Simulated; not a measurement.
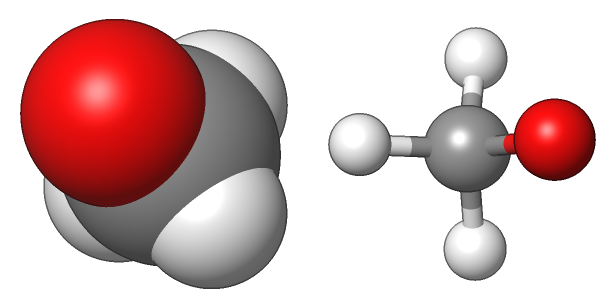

The same structure drawn twice, from different directions. Colours: oxygen red, carbon grey, hydrogen white.

Charge 0, doublet. The computed structure is the end point of a PBE0-D4/def2-TZVP optimisation.

Description:

The molecule is CH3O. It is an open-shell species. Coordination: 1 C tetrahedral.

More results for the same structure follow; atom numbers are the same in all pictures, views and colours differ.

## Shape

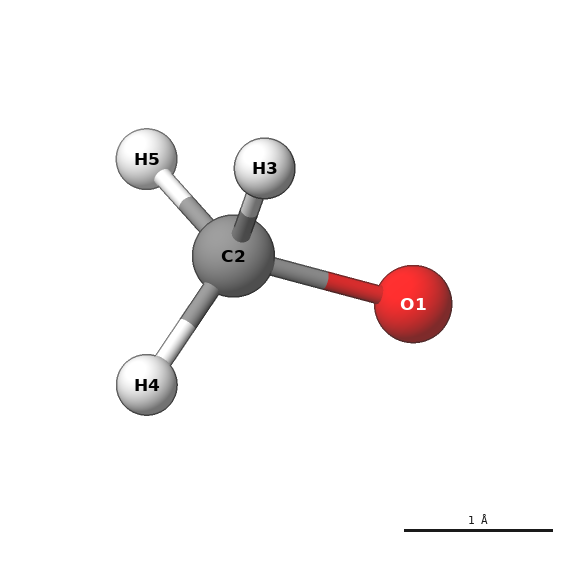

Give these bond angles: O1–C2–H3, O1–C2–H4, H3–C2–H4, H4–C2–H5.

| angle | degrees |
| --- | --- |
| O1–C2–H3 | 105.3 |
| O1–C2–H4 | 113.5 |
| H3–C2–H4 | 106.2 |
| H4–C2–H5 | 111.5 |

## Thermal motion

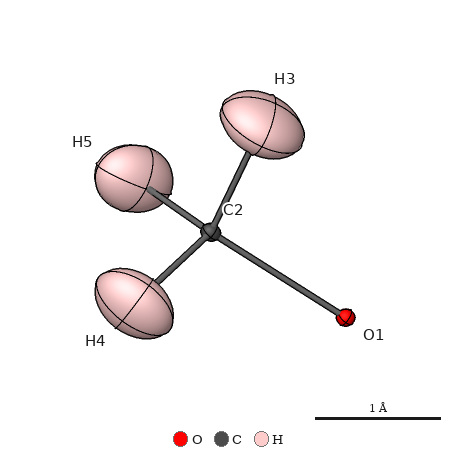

Displacement ellipsoids at the 50 % level, enlarged 2 times, from the internal vibrations of the free molecule (harmonic, no overall translation or rotation; no half-axis is drawn under 0.075 Å). Vibrations computed with UKS PBE0-D4/def2-TZVP. Temperature: 298 K.

**Which atom moves most?**

H3, with U_eq = 0.0099 Å².

**Does H3 move more along its bond or across it?**

Across it: the root-mean-square amplitude is 0.074 Å along the bond and up to 0.116 Å across, since bending and torsion are softer than stretching.

List U_eq and the three principal root-mean-square amplitudes for each kind of atom. Atoms whose distances differ by more than 0.02 Å in this geometry are listed apart.

```
  atom  U_eq (Å²)   rms amplitudes (Å)
    O1    0.00020  0.007, 0.009, 0.021
    C2    0.00054  0.019, 0.023, 0.027
    H3     0.0099  0.073, 0.103, 0.116
H4, H5     0.0088  0.073, 0.090, 0.114
```

## Dipole moment

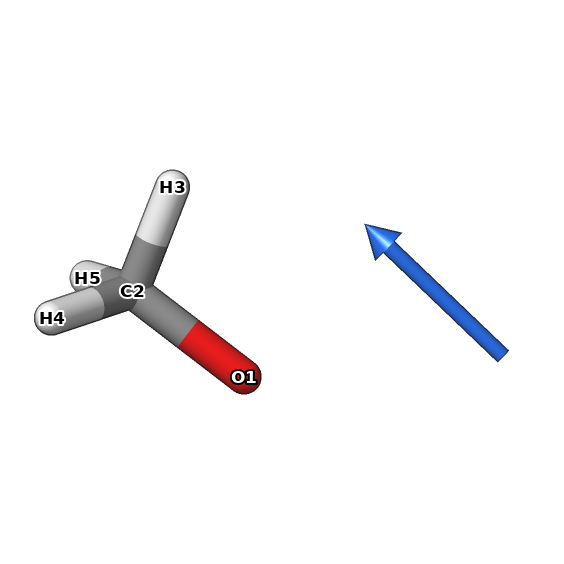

The arrow beside the molecule shows the direction of the dipole moment, from the negative to the positive end (its length means nothing). Level of theory: UKS PBE0-D4/def2-TZVP.

**How large is the dipole moment?**

2.02 D; it points from the side of O1 to the side of H3, H4, H5 (the outermost atoms at the two ends).

## Vibrations

Harmonic vibrations computed with UKS PBE0-D4/def2-TZVP at a stationary point of the same level.

**How many vibrational modes are there, and where do they lie?**

9 modes: 693, 960, 1141, 1356, 1359, 1510, 2919, 2992, 3036 cm⁻¹.

Wall time of the runs with 5 atoms in the input: PBE0-D4/def2-TZVP relaxation, 2.9 s; PBE0-D4/def2-TZVP vibrational analysis, 7 s. They ran on 11 threads of AMD EPYC 7R13. Launch command: `dft run in.yaml --threads 11 --pin off --events-out ev --progress --plain --max-ram 174080MiB --backend cpu`. Each time covers all that its run computed. The hosts were shared, so the times are rough. The program was a development build.
